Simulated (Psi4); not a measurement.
C2H7Al: geometry relaxation

C2H7Al, computed with M06-2X/6-31G*, RKS (Psi4 1.11).

The geometry comes from this level: PBE0-D4/def2-TZVP.

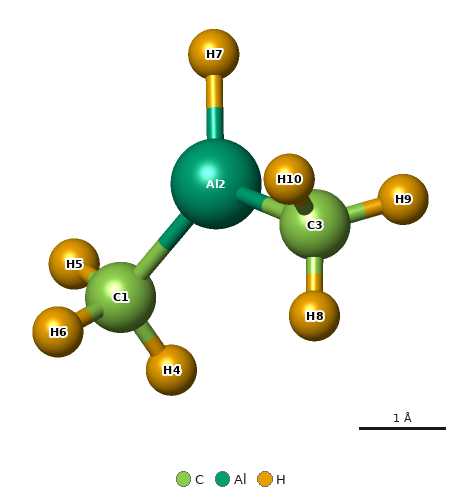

The input geometry (ball-and-stick view, seen at a tilt; atoms are numbered from 1 in the order of the input). Sticks mark near contacts. Bond lengths as drawn: Al–C 1.95 Å, Al–H 1.59 Å and C–H 1.09 to 1.10 Å.

Key numbers:

| quantity | value |
| --- | --- |
| outcome | converged |
| total energy | −322.759633 hartree |
| basis functions | 63 |
| HOMO | −8.73 eV |
| LUMO | −0.28 eV |
| dipole moment | 0.64 D |
| hardware | 1 thread of Intel Xeon (Granite Rapids), 32 GiB of memory available, shared host |
| wall time | 38 s |
| peak memory | 1.2 GiB |

Input file (run_ase.py):
```python
import numpy as np
from ase.calculators.psi4 import Psi4
from ase.io import read
from ase.optimize import BFGSLineSearch

a = read('c2h7al.xyz')
calc = Psi4(atoms=a, method='m06-2x', basis='6-31G*', memory='1600MB', num_threads=1, charge=0, multiplicity=1, label='psi4-calc', reference='rks')
a.calc = calc

opt = BFGSLineSearch(a)
done = opt.run(fmax=0.05, steps=40)
print('converged:', done)
for s, p in zip(a.symbols, a.positions):
    print(f'{s:2s} {p[0]:12.6f} {p[1]:12.6f} {p[2]:12.6f}')
```

File c2h7al.xyz:
```
10
C2H7Al
C     -1.219100     0.923600    -0.783300
Al     0.496800     0.021800    -0.536400
C      0.903900    -0.949000     1.109700
H     -2.054000     0.233200    -0.621200
H     -1.337000     1.368500    -1.773800
H     -1.340300     1.723700    -0.043600
H      1.605700     0.078800    -1.681200
H      0.069000    -0.980000     1.814000
H      1.201900    -1.980900     0.894300
H      1.756300    -0.490900     1.624500
```

Run as:
```bash
python run_ase.py
```

Log:
```
gradient() will perform analytic gradient computation.

   => Loading Basis Set <=

    Name: 6-31G*
    Role: ORBITAL
    Keyword: BASIS

         ---------------------------------------------------------
                                   SCF
                              RKS Reference
                        1 Threads,   1525 MiB Core
         ---------------------------------------------------------

  ==> Geometry <==

    Molecular point group: c1
    Full point group: C1

    Geometry (in Angstrom), charge = 0, multiplicity = 1:

       Center              X                  Y                   Z               Mass
    ------------   -----------------  -----------------  -----------------  -----------------
         C           -1.384990774651     0.920024626717    -0.603780075572    12.000000000000
         AL           0.333898830140     0.017837776567    -0.359900546392    26.981538530000
         C            0.739837595189    -0.953683886734     1.289528524368    12.000000000000
         H           -2.220350123510     0.228556175064    -0.441836329477     1.007825032230
         H           -1.502543634971     1.364911001324    -1.595678202301     1.007825032230
         H           -1.506047995541     1.720498785816     0.136192303348     1.007825032230
         H            1.439809404223     0.074595932433    -1.501029309803     1.007825032230
         H           -0.097017423911    -0.984393051170     1.994230584506     1.007825032230
         H            1.036832295468    -1.986235927952     1.073601041318     1.007825032230
         H            1.591890884871    -0.494711654942     1.804704742628     1.007825032230

  Running in c1 symmetry.

  Rotational constants: A =      0.69041  B =      0.17017  C =      0.14372 [cm^-1]
  Rotational constants: A =  20697.94776  B =   5101.57665  C =   4308.60583 [MHz]
  Nuclear repulsion =   96.367574775394360

  Charge       = 0
  Multiplicity = 1
  Electrons    = 32
  Nalpha       = 16
  Nbeta        = 16

  ==> Algorithm <==

  SCF Algorithm Type is DF.
  DIIS enabled.
  MOM disabled.
  Fractional occupation disabled.
  Guess Type is SAD.
  Energy threshold   = 1.00e-08
  Density threshold  = 1.00e-08
  Integral threshold = 1.00e-12

  ==> Primary Basis <==

  Basis Set: 6-31G*
    Blend: 6-31G*
    Number of shells: 34
    Number of basis functions: 63
    Number of Cartesian functions: 63
    Spherical Harmonics?: false
    Max angular momentum: 2

  ==> DFT Potential <==

   => LibXC <=

    Version 7.1.2

   => Composite Functional: M06-2X <=

    Deriv               =              1
    GGA                 =           TRUE
    Meta                =           TRUE

    Exchange Hybrid     =           TRUE
    MP2 Hybrid          =          FALSE

   => Exchange Functionals <=

    1.0000   XC_HYB_MGGA_X_M06_2X

   => Exact (HF) Exchange <=

    0.5400               HF

   => Correlation Functionals <=

    1.0000   XC_MGGA_C_M06_2X

   => LibXC Density Thresholds  <==

    XC_MGGA_C_M06_2X:  1.00E-12
    XC_HYB_MGGA_X_M06_2X:  1.00E-15

   => Molecular Quadrature <=

    Radial Scheme          =       TREUTLER
    Pruning Scheme         =           NONE
    Nuclear Scheme         =       TREUTLER

    Blocking Scheme        =         OCTREE
    BS radius alpha        =              1
    Pruning alpha          =              1
    Radial Points          =             75
    Spherical Points       =            302
    Total Points           =         217089
    Total Blocks           =           1663
    Max Points             =            256
    Max Functions          =             63
    Weights Tolerance      =       1.00E-15

   => Loading Basis Set <=

    Name: (6-31G* AUX)
    Role: JKFIT
    Keyword: DF_BASIS_SCF

  ==> Integral Setup <==

  DFHelper Memory: AOs need 0.016 GiB; user supplied 0.298 GiB.
  SCF_SUBTYPE=INCORE selected. In-core MEM_DF algorithm will be used.
  Using in-core AOs.

  ==> MemDFJK: Density-Fitted J/K Matrices <==

    J tasked:                   Yes
    K tasked:                   Yes
    wK tasked:                   No
    Memory [MiB]:               305
    Algorithm:                 Core
    Schwarz Cutoff:           1E-12
    Mask sparsity (%):       0.3527
    Fitting Condition:        1E-10

   => Auxiliary Basis Set <=

  Basis Set: (6-31G* AUX)
    Blend: CC-PVDZ-JKFIT
    Number of shells: 147
    Number of basis functions: 467
    Number of Cartesian functions: 467
    Spherical Harmonics?: false
    Max angular momentum: 3

  Cached 100.0% of DFT collocation blocks in 0.820 [GiB].

  Minimum eigenvalue in the overlap matrix is 9.9601286152E-03.
  Reciprocal condition number of the overlap matrix is 1.5705686547E-03.
    Using symmetric orthogonalization.

  ==> Pre-Iterations <==

  SCF Guess: Superposition of Atomic Densities via on-the-fly atomic UHF (no occupation information).

   -------------------------
    Irrep   Nso     Nmo
   -------------------------
     A         63      63
   -------------------------
    Total      63      63
   -------------------------

  ==> Iterations <==

                           Total Energy        Delta E     RMS |[F,P]|

   @DF-RKS iter SAD:  -321.90836262879174   -3.21908e+02   0.00000e+00
   @DF-RKS iter   1:  -322.47461763795815   -5.66255e-01   1.18242e-02 DIIS/ADIIS
   @DF-RKS iter   2:  -322.53452126339641   -5.99036e-02   1.01370e-02 DIIS/ADIIS
   @DF-RKS iter   3:  -322.75904007065390   -2.24519e-01   4.45285e-04 DIIS/ADIIS
   @DF-RKS iter   4:  -322.75961111880662   -5.71048e-04   7.93359e-05 DIIS
   @DF-RKS iter   5:  -322.75963171554241   -2.05967e-05   1.99684e-05 DIIS
   @DF-RKS iter   6:  -322.75963290783409   -1.19229e-06   2.96260e-06 DIIS
   @DF-RKS iter   7:  -322.75963293739602   -2.95619e-08   1.33083e-06 DIIS
   @DF-RKS iter   8:  -322.75963294122664   -3.83062e-09   3.71868e-07 DIIS
   @DF-RKS iter   9:  -322.75963294157356   -3.46915e-10   6.22453e-08 DIIS
   @DF-RKS iter  10:  -322.75963294158737   -1.38130e-11   8.87100e-09 DIIS
  Energy and wave function converged.

  ==> Post-Iterations <==

   Electrons on quadrature grid:
      Ntotal   =   32.0000041143 ; deviation = 4.114e-06

    Orbital Energies [Eh]
    ---------------------

    Doubly Occupied:

       1A    -56.837634     2A    -10.506936     3A    -10.506488
       4A     -4.359234     5A     -2.863945     6A     -2.857905
       7A     -2.857187     8A     -0.762049     9A     -0.752100
      10A     -0.455559    11A     -0.450284    12A     -0.444485
      13A     -0.443405    14A     -0.441285    15A     -0.328474
      16A     -0.320752

    Virtual:

      17A     -0.010203    18A      0.061335    19A      0.081491
      20A      0.130134    21A      0.171522    22A      0.174504
      23A      0.197366    24A      0.207683    25A      0.217658
      26A      0.246327    27A      0.279066    28A      0.286038
      29A      0.348793    30A      0.379148    31A      0.494882
      32A      0.505195    33A      0.570324    34A      0.584745
      35A      0.626311    36A      0.725424    37A      0.733763
      38A      0.735878    39A      0.739637    40A      0.791214
      41A      0.896110    42A      0.958399    43A      0.964081
      44A      0.973409    45A      0.984160    46A      1.082340
      47A      1.086063    48A      1.167574    49A      1.228646
      50A      1.250648    51A      1.758355    52A      1.785690
      53A      1.811740    54A      1.854058    55A      2.068418
      56A      2.218570    57A      2.237760    58A      2.321089
      59A      2.331436    60A      2.332516    61A      2.350842
      62A      4.208741    63A      4.226343

    Final Occupation by Irrep:
              A
    DOCC [    16 ]
    NA   [    16 ]
    NB   [    16 ]

  @DF-RKS Final Energy:  -322.75963294158737

   => Energetics <=

    Nuclear Repulsion Energy =             96.3675747753943597
    One-Electron Energy =                -635.3670034934812065
    Two-Electron Energy =                 231.5562664073206633
    DFT Exchange-Correlation Energy =     -15.3164706308211773
    Empirical Dispersion Energy =           0.0000000000000000
    VV10 Nonlocal Energy =                  0.0000000000000000
    Total Energy =                       -322.7596329415873697

Computation Completed

Properties will be evaluated at   0.000000,   0.000000,   0.000000 [a0]

Properties computed using the SCF density matrix

 Multipole Moments:

 ------------------------------------------------------------------------------------
     Multipole            Electronic (a.u.)      Nuclear  (a.u.)        Total (a.u.)
 ------------------------------------------------------------------------------------

 L = 1.  Multiply by 2.5417464519 to convert [e a0] to [Debye]
 Dipole X            :          1.3146284           -1.4884633           -0.1738349
 Dipole Y            :          0.0795690           -0.0885208           -0.0089518
 Dipole Z            :         -1.5276579            1.7120322            0.1843743
 Magnitude           :                                                    0.2535598

 ------------------------------------------------------------------------------------

	total time  =          7 seconds =       0.12 minutes

         ------------------------------------------------------------
                                   SCF GRAD
         ------------------------------------------------------------

  ==> Geometry <==

    Molecular point group: c1
    Full point group: C1

    Geometry (in Angstrom), charge = 0, multiplicity = 1:

       Center              X                  Y                   Z               Mass
    ------------   -----------------  -----------------  -----------------  -----------------
         C           -1.384990774651     0.920024626717    -0.603780075572    12.000000000000
         AL           0.333898830140     0.017837776567    -0.359900546392    26.981538530000
         C            0.739837595189    -0.953683886734     1.289528524368    12.000000000000
         H           -2.220350123510     0.228556175064    -0.441836329477     1.007825032230
         H           -1.502543634971     1.364911001324    -1.595678202301     1.007825032230
         H           -1.506047995541     1.720498785816     0.136192303348     1.007825032230
         H            1.439809404223     0.074595932433    -1.501029309803     1.007825032230
         H           -0.097017423911    -0.984393051170     1.994230584506     1.007825032230
         H            1.036832295468    -1.986235927952     1.073601041318     1.007825032230
         H            1.591890884871    -0.494711654942     1.804704742628     1.007825032230

  Nuclear repulsion =   96.367574775394360

  ==> Basis Set <==

  Basis Set: 6-31G*
    Blend: 6-31G*
    Number of shells: 34
    Number of basis functions: 63
    Number of Cartesian functions: 63
    Spherical Harmonics?: false
    Max angular momentum: 2

  ==> DFJKGrad: Density-Fitted SCF Gradients <==

    Gradient:                    1
    J tasked:                  Yes
    K tasked:                  Yes
    wK tasked:                  No
    Integrals threads:           1
    Memory [MiB]:             1144
    Schwarz Cutoff:          1E-12
    Fitting Condition:       1E-10

   => Auxiliary Basis Set <=

  Basis Set: (6-31G* AUX)
    Blend: CC-PVDZ-JKFIT
    Number of shells: 147
    Number of basis functions: 467
    Number of Cartesian functions: 467
    Spherical Harmonics?: false
    Max angular momentum: 3

  ==> DFT Potential <==

   => LibXC <=

    Version 7.1.2

   => Composite Functional: M06-2X <=

    Deriv               =              1
    GGA                 =           TRUE
    Meta                =           TRUE

    Exchange Hybrid     =           TRUE
    MP2 Hybrid          =          FALSE

   => Exchange Functionals <=

    1.0000   XC_HYB_MGGA_X_M06_2X

   => Exact (HF) Exchange <=

    0.5400               HF

   => Correlation Functionals <=

    1.0000   XC_MGGA_C_M06_2X

   => LibXC Density Thresholds  <==

    XC_MGGA_C_M06_2X:  1.00E-12
    XC_HYB_MGGA_X_M06_2X:  1.00E-15

   => Molecular Quadrature <=

    Radial Scheme          =       TREUTLER
    Pruning Scheme         =           NONE
    Nuclear Scheme         =       TREUTLER

    Blocking Scheme        =         OCTREE
    BS radius alpha        =              1
    Pruning alpha          =              1
    Radial Points          =             75
    Spherical Points       =            302
    Total Points           =         217089
    Total Blocks           =           1663
    Max Points             =            256
    Max Functions          =             63
    Weights Tolerance      =       1.00E-15

  -Total Gradient:
     Atom            X                  Y                   Z
    ------   -----------------  -----------------  -----------------
       1        0.000334892233    -0.000139983555     0.000404169264
       2        0.000033123786     0.000032983450    -0.000011485877
       3        0.000165269083     0.000140215271    -0.000257021117
       4        0.000164173434    -0.000120478711     0.000064229227
       5        0.000253612789    -0.000065981087    -0.000036923027
       6        0.000299302159    -0.000303939885    -0.000042664159
       7       -0.000348848436    -0.000007122308     0.000354392304
       8       -0.000365648831     0.000079905198     0.000248586771
       9       -0.000088775456     0.000417736568    -0.000153326666
      10       -0.000335053345     0.000022593839    -0.000454967486

	total time  =          1 seconds =       0.02 minutes
```

Standard output:
```
Step[ FC]     Time          Energy          fmax
BFGSLineSearch:    0[  0] 00:53:33    -8782.736569       0.1113
BFGSLineSearch:    1[  2] 00:54:00    -8782.736965       0.0291
converged: True
C     -1.219822     0.924156    -0.783102
Al     0.499068     0.021969    -0.539223
C      0.905007    -0.949553     1.110206
H     -2.055181     0.232687    -0.621159
H     -1.337375     1.369042    -1.775001
H     -1.340879     1.724630    -0.043130
H      1.604978     0.078727    -1.680352
H      0.068152    -0.980262     1.814908
H      1.202001    -1.982105     0.894279
H      1.757060    -0.490581     1.625382
```

Trajectory as extended XYZ (Å, eV, eV/Å), 3 frames, from step=0 to step=2:
```
10
Properties=species:S:1:pos:R:3:forces:R:3 step=0 energy=-8782.73664
C    -1.2191    0.9236   -0.7833   -0.0221   0.0170   0.0061
Al    0.4968    0.0218   -0.5364    0.0696   0.0052  -0.0867
C     0.9039   -0.9490    1.1097    0.0340  -0.0170   0.0155
H    -2.0540    0.2332   -0.6212   -0.0362  -0.0157   0.0013
H    -1.3370    1.3685   -1.7738   -0.0115   0.0166  -0.0369
H    -1.3403    1.7237   -0.0436   -0.0178   0.0285   0.0144
H     1.6057    0.0788   -1.6812   -0.0221  -0.0022   0.0260
H     0.0690   -0.9800    1.8140   -0.0260  -0.0080   0.0279
H     1.2019   -1.9809    0.8943    0.0031  -0.0370  -0.0007
H     1.7563   -0.4909    1.6245    0.0233   0.0098   0.0271
10
Properties=species:S:1:pos:R:3:forces:R:3 step=1 energy=-8782.73541
C    -1.2246    0.9251   -0.7792   -0.0071  -0.0130  -0.0761
Al    0.5004    0.0221   -0.5416   -0.1518  -0.0157   0.1830
C     0.9040   -0.9509    1.1147   -0.0949   0.0124   0.0083
H    -2.0610    0.2314   -0.6176    0.0486   0.0513  -0.0126
H    -1.3415    1.3699   -1.7740   -0.0164  -0.0236   0.0813
H    -1.3454    1.7263   -0.0387   -0.0105  -0.0110  -0.0230
H     1.6002    0.0783   -1.6751    0.1036   0.0059  -0.1125
H     0.0631   -0.9810    1.8203    0.1105   0.0039  -0.0955
H     1.1989   -1.9848    0.8977    0.0076   0.0106   0.0256
H     1.7553   -0.4901    1.6307    0.0046  -0.0238   0.0157
10
Properties=species:S:1:pos:R:3:forces:R:3 step=2 energy=-8782.73704
C    -1.2209    0.9241   -0.7820   -0.0172   0.0072  -0.0208
Al    0.4980    0.0219   -0.5381   -0.0017  -0.0017   0.0006
C     0.9039   -0.9496    1.1113   -0.0085  -0.0072   0.0132
H    -2.0563    0.2326   -0.6200   -0.0084   0.0062  -0.0033
H    -1.3385    1.3690   -1.7739   -0.0130   0.0034   0.0019
H    -1.3420    1.7246   -0.0420   -0.0154   0.0156   0.0022
H     1.6039    0.0787   -1.6792    0.0179   0.0004  -0.0182
H     0.0671   -0.9803    1.8160    0.0188  -0.0041  -0.0128
H     1.2009   -1.9822    0.8954    0.0046  -0.0215   0.0079
H     1.7560   -0.4907    1.6265    0.0172  -0.0012   0.0234
```

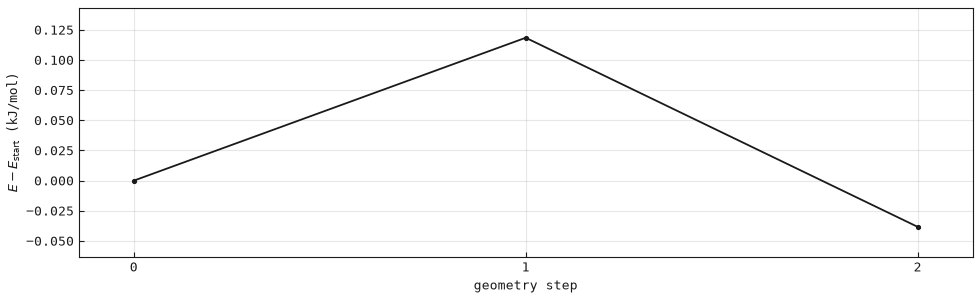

Progress of the relaxation, step by step (steps are counted from 0). Over 2 geometry steps the energy falls by 0.04 kJ/mol. Largest force component: 0.087 eV/Å at the start, 0.023 eV/Å at the end. The atoms keep their places after the best rigid fit (all moves are under 0.005 Å). Distances before and after: Al2–H7 1.595 → 1.590 Å. (Atoms are counted from 1 in the order of the input.)

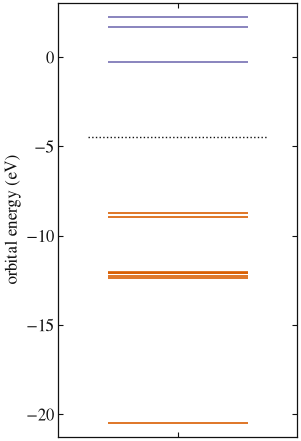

Orbital energies near the frontier; the dotted line parts filled from empty levels, and levels within 0.02 eV of each other stand side by side. Highest filled −8.73 eV, lowest empty −0.28 eV, 8.45 eV apart.
